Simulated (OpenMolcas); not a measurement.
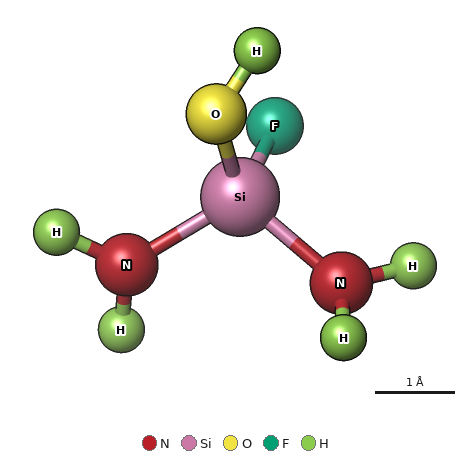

The structure (ball-and-stick view, seen at a tilt). Bond lengths as drawn: F–Si 1.60 Å, H–N 1.00 to 1.01 Å, H–O 0.96 Å, N–Si 1.68 to 1.69 Å and O–Si 1.64 Å.

**Excited-state calculation, with input and output: SiN2H5OF (part 1 of 3)**

- system: SiN2H5OF, SMILES N[Si](N)(O)F
- method: CASPT2/STO-3G (OpenMolcas 26.06)

The geometry comes from this level: PBE0-D4/def2-TZVP.

**Input**
```
* FH5N2OSi CASPT2
>>> EXPORT MOLCAS_PRINT=2
&GATEWAY
COORD
10
angstrom
N       -0.415800       1.495400      -0.024800
Si       0.063400      -0.096400      -0.298300
N       -0.488700      -1.065100       0.977800
O        1.671000       0.022600      -0.585100
F       -0.553900      -0.827100      -1.586600
H       -1.328300       1.723100       0.327300
H        0.046600       2.272000      -0.464100
H       -0.741200      -2.027100       0.831100
H       -0.238900      -0.873700       1.932500
H        2.068800      -0.674900      -1.106900
BASIS=STO-3G
GROUP=NoSym
&SEWARD
&RASSCF
FILEORB=$CurrDir/step2.RasOrb
SPIN=1
NACTEL=4 0 0
INACTIVE=23
RAS2=4
CIROOT=3 3 1
ORBLISTING=Nothing
ORBAPPEAR=Compact
&CASPT2
XMULTISTATE=all
IMAGINARY=0.1
```

Run on 1 thread of AMD EPYC (Zen 3), 176 GiB of memory available, shared host.

Launch command:
```bash
export MOLCAS_MEM=1860
pymolcas step17.inp > step17.log
```

**Output**
```
--- Start Module: gateway ---

                                              &GATEWAY

                       available to each process: 1.9 GB of memory, 1 thread

++    Symmetry information:
      ---------------------

                    Character Table for C1

                             E
                    a        1  x, y, xy, Rz, z, xz, Ry, yz, Rx, I
--

++    Basis set information:
      ----------------------

      Basis set label: N.STO-3G.........

      Electronic valence basis set:
      ------------------
      Associated Effective Charge   7.000000 au
      Associated Actual Charge      7.000000 au
      Nuclear Model: Point charge

      Shell  nPrim  nBasis  Cartesian Spherical Contaminant
         s       6       2        X
         p       3       1        X

      Basis set label: SI.STO-3G.........

      Electronic valence basis set:
      ------------------
      Associated Effective Charge  14.000000 au
      Associated Actual Charge     14.000000 au
      Nuclear Model: Point charge

      Shell  nPrim  nBasis  Cartesian Spherical Contaminant
         s       9       3        X
         p       6       2        X

      Basis set label: N.STO-3G.........

      Electronic valence basis set:
      ------------------
      Associated Effective Charge   7.000000 au
      Associated Actual Charge      7.000000 au
      Nuclear Model: Point charge

      Shell  nPrim  nBasis  Cartesian Spherical Contaminant
         s       6       2        X
         p       3       1        X

      Basis set label: O.STO-3G.........

      Electronic valence basis set:
      ------------------
      Associated Effective Charge   8.000000 au
      Associated Actual Charge      8.000000 au
      Nuclear Model: Point charge

      Shell  nPrim  nBasis  Cartesian Spherical Contaminant
         s       6       2        X
         p       3       1        X

      Basis set label: F.STO-3G.........

      Electronic valence basis set:
      ------------------
      Associated Effective Charge   9.000000 au
      Associated Actual Charge      9.000000 au
      Nuclear Model: Point charge

      Shell  nPrim  nBasis  Cartesian Spherical Contaminant
         s       6       2        X
         p       3       1        X

      Basis set label: H.STO-3G.........

      Electronic valence basis set:
      ------------------
      Associated Effective Charge   1.000000 au
      Associated Actual Charge      1.000000 au
      Nuclear Model: Point charge

      Shell  nPrim  nBasis  Cartesian Spherical Contaminant
         s       3       1        X
--

++    Molecular structure info:
      -------------------------

                    ************************************************
                    **** Cartesian Coordinates / bohr, angstrom ****
                    ************************************************

     Center  Label                x              y              z                     x              y              z
        1      N1              -0.785748       2.825896      -0.046865             -0.415800       1.495400      -0.024800
        2      SI2              0.119809      -0.182170      -0.563705              0.063400      -0.096400      -0.298300
        3      N3              -0.923509      -2.012747       1.847774             -0.488700      -1.065100       0.977800
        4      O4               3.157732       0.042708      -1.105679              1.671000       0.022600      -0.585100
        5      F5              -1.046719      -1.562992      -2.998239             -0.553900      -0.827100      -1.586600
        6      H6              -2.510123       3.256187       0.618507             -1.328300       1.723100       0.327300
        7      H7               0.088061       4.293458      -0.877022              0.046600       2.272000      -0.464100
        8      H8              -1.400665      -3.830664       1.570551             -0.741200      -2.027100       0.831100
        9      H9              -0.451456      -1.651054       3.651896             -0.238900      -0.873700       1.932500
       10      H10              3.909465      -1.275376      -2.091738              2.068800      -0.674900      -1.106900

                    ***************************************
                    *    InterNuclear Distances / bohr    *
                    ***************************************

               1 N1            2 SI2           3 N3            4 O4            5 F5            6 H6
    1 N1       0.000000
    2 SI2      3.183649        0.000000
    3 N3       5.198183        3.202305        0.000000
    4 O4       4.941484        3.094073        5.440985        0.000000
    5 F5       5.295381        3.032230        4.868399        4.882363        0.000000
    6 H6       1.897720        4.487367        5.638272        6.739722        6.200556        0.000000
    7 H7       1.899063        4.486693        6.943775        5.248242        6.331295        3.172239
    8 H8       6.877787        4.492038        1.899829        6.553183        5.112872        7.236072
    9 H9       5.816843        4.500584        1.899608        6.207220        6.677304        6.125404
   10 H10      6.561019        4.229832        6.278624        1.809630        5.046606        8.312136

               7 H7            8 H8            9 H9           10 H10
    7 H7       0.000000
    8 H8       8.614422        0.000000
    9 H9       7.492622        3.159698        0.000000
   10 H10      6.862257        6.938252        7.221364        0.000000

                    *******************************************
                    *    InterNuclear Distances / angstrom    *
                    *******************************************

               1 N1            2 SI2           3 N3            4 O4            5 F5            6 H6
    1 N1       0.000000
    2 SI2      1.684714        0.000000
    3 N3       2.750760        1.694587        0.000000
    4 O4       2.614921        1.637313        2.879245        0.000000
    5 F5       2.802195        1.604587        2.576246        2.583635        0.000000
    6 H6       1.004230        2.374612        2.983645        3.566507        3.281193        0.000000
    7 H7       1.004941        2.374256        3.674487        2.777250        3.350377        1.678677
    8 H8       3.639568        2.377084        1.005346        3.467795        2.705615        3.829165
    9 H9       3.078141        2.381606        1.005229        3.284719        3.533477        3.241424
   10 H10      3.471942        2.238331        3.322505        0.957615        2.670549        4.398593

               7 H7            8 H8            9 H9           10 H10
    7 H7       0.000000
    8 H8       4.558556        0.000000
    9 H9       3.964925        1.672040        0.000000
   10 H10      3.631350        3.671565        3.821381        0.000000

                    **************************************
                    *    Valence Bond Angles / degree    *
                    **************************************
                          Atom centers                 Phi
                      6 H6       1 N1       7 H7       113.34
                      8 H8       3 N3       9 H9       112.53
--

            Nuclear Potential Energy            266.08471746 au

--- Stop Module: gateway /rc=_RC_ALL_IS_WELL_ ---

--- Start Module: seward ---

                                              &SEWARD

                       available to each process: 1.9 GB of memory, 1 thread

               SEWARD will generate:
                  Multipole Moment integrals up to order  2
                  Kinetic Energy integrals
                  Nuclear Attraction integrals (point charge)
                  One-Electron Hamiltonian integrals
                  Velocity integrals
                  Orbital angular momentum around (  0.1007  -0.2283  -0.6489 )
                  Velocity quadrupole around (  0.1007  -0.2283  -0.6489 )
                  Two-Electron Repulsion integrals

                   Integrals are discarded if absolute value <: 1.00E-14
                   Integral cutoff threshold is set to       <: 1.00E-16

            Nuclear Potential Energy            266.08471746 au

      Basis set specifications :
      Symmetry species         a
      Basis functions           34

--- Stop Module: seward /rc=_RC_ALL_IS_WELL_ ---
--- Module seward spent 1 second ---

--- Start Module: rasscf ---

                                              &RASSCF

                       available to each process: 1.9 GB of memory, 1 thread

      Header of the ONEINT file:
      --------------------------

      OrdInt status: non-squared

      Cartesian coordinates in angstrom:
      -----------------------------------------------------
      No.  Label        X            Y            Z
      -----------------------------------------------------
       1   N1        -0.41580000   1.49540000  -0.02480000
       2   SI2        0.06340000  -0.09640000  -0.29830000
       3   N3        -0.48870000  -1.06510000   0.97780000
       4   O4         1.67100000   0.02260000  -0.58510000
       5   F5        -0.55390000  -0.82710000  -1.58660000
       6   H6        -1.32830000   1.72310000   0.32730000
       7   H7         0.04660000   2.27200000  -0.46410000
       8   H8        -0.74120000  -2.02710000   0.83110000
       9   H9        -0.23890000  -0.87370000   1.93250000
      10   H10        2.06880000  -0.67490000  -1.10690000
      -----------------------------------------------------
      Nuclear repulsion energy =  266.08471746

++    Wave function specifications:
      -----------------------------

      Number of closed shell electrons          46
      Number of electrons in active shells       4
      Max number of holes in RAS1 space          0
      Max nr of electrons in RAS3 space          0
      Number of inactive orbitals               23
      Number of active orbitals                  4
      Number of secondary orbitals               7
      Spin quantum number                      0.0
      State symmetry                             1
--

++    Orbital specifications:
      -----------------------

      Symmetry species                           1
                                                 a
      Frozen orbitals                            0
      Inactive orbitals                         23
      Active orbitals                            4
      RAS1 orbitals                              0
      RAS2 orbitals                              4
      RAS3 orbitals                              0
      Secondary orbitals                         7
      Deleted orbitals                           0
      Number of basis functions                 34
--

++    CI expansion specifications:
      ----------------------------

      Number of CSFs                            20
      Number of spin combinations               21
      Number of determinants                    36
      Number of root(s) required                 3
      Root chosen for geometry opt.              3
      CI roots used                              1     2     3
      weights                                0.333 0.333 0.333
      highest root included in the CI            3
      max. size of the explicit Hamiltonian     20
--

++    Optimization specifications:
      ----------------------------

      RASSCF algorithm: Conventional
      Maximum number of macro iterations       200
      Maximum number of SX iterations          100
      Threshold for RASSCF energy            1.000E-08
      Threshold for max MO rotation          1.000E-01
      Threshold for max BLB element          1.000E-04
      Level shift parameter                  5.000E-01
      Make Quasi-Newton update
--

      The MO-coefficients are taken from the file:
      step2.RasOrb
      Title: RASSCF average (pseudo-natural) orbitals

      Total molecular charge    0.00

      ************************************************************************************************************************
      *                                            Wave function control section                                             *
      ************************************************************************************************************************

                                         RASSCF iterations: Energy and convergence statistics
                                         ----------------------------------------------------
```

Cost: the OpenMolcas run behind this (10 atoms in its input) took 6.6 s of wall time on one thread of AMD EPYC 7R43 (Zen 3). The machine was shared with other jobs.
